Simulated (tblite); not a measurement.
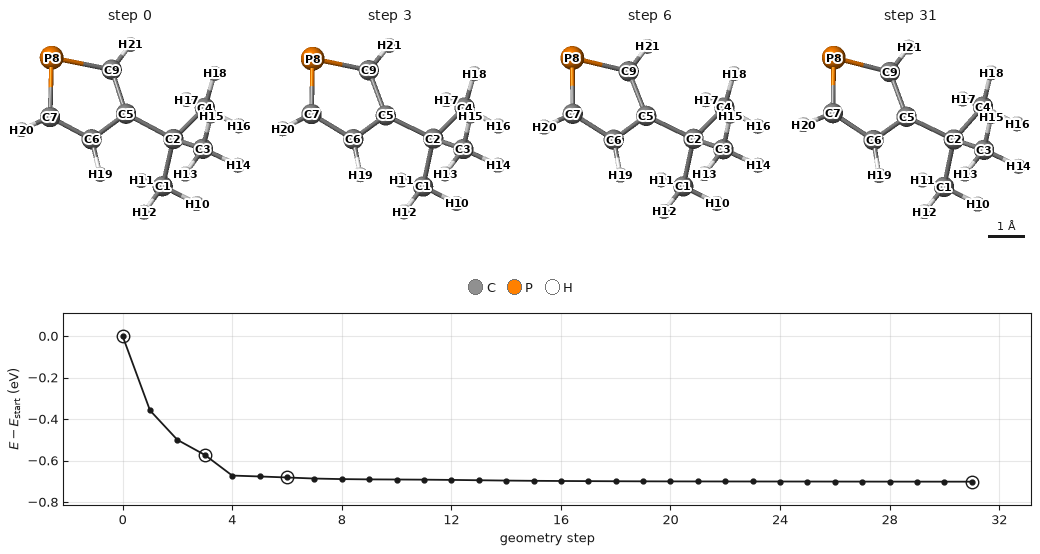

Frames of a relaxation of C8H12P (charge −1), marked on the history of the run. A ball-and-stick model, seen at a tilt.

The calculation used GFN2-xTB geometry optimisation, gas phase in tblite 0.8.0. 

Describe the path.

After 31 geometry steps the energy has fallen by 0.702 eV. The atom that moves furthest after the best rigid fit is H20 (0.18 Å). By element the largest moves are H 0.18 Å, C 0.17 Å, P 0.07 Å. Among the contacts that change: C7–P8 1.869 → 1.743 Å, C5–C6 1.492 → 1.406 Å, C5–C9 1.352 → 1.382 Å, C2–C5 1.539 → 1.514 Å. Among the angles between lasting bonds that change: C6–C7–P8 105.7° → 112.7°, C5–C9–P8 107.4° → 113.5°, C5–C6–C7 118.6° → 113.3°. The run took 0.42 s on 1 thread of Arm Neoverse N1 (shared host). From step 0 to 3: C7 moves most (0.11 Å), energy −0.573 eV. From step 3 to 6: H20 moves most (0.08 Å), energy −0.109 eV. From step 6 to 31: H atoms move most (0.09 Å), energy −0.020 eV.

| step | E − E(0), eV |
| --- | --- |
| 0 | 0.0000 |
| 1 | -0.3584 |
| 2 | -0.5003 |
| 3 | -0.5728 |
| 4 | -0.6724 |
| 5 | -0.6768 |
| 6 | -0.6816 |
| 7 | -0.6868 |
| 8 | -0.6894 |
| 9 | -0.6908 |
| 10 | -0.6914 |
| 11 | -0.6922 |
| 12 | -0.6934 |
| 13 | -0.6950 |
| 14 | -0.6966 |
| 16 | -0.6986 |
| 17 | -0.6993 |
| 18 | -0.6998 |
| 19 | -0.7002 |
| 20 | -0.7005 |
| 21 | -0.7007 |
| 22 | -0.7009 |
| 23 | -0.7010 |
| 24 | -0.7011 |
| 25 | -0.7012 |
| 27 | -0.7015 |
| 28 | -0.7016 |
| 29 | -0.7017 |
| 30 | -0.7018 |
| 31 | -0.7019 |
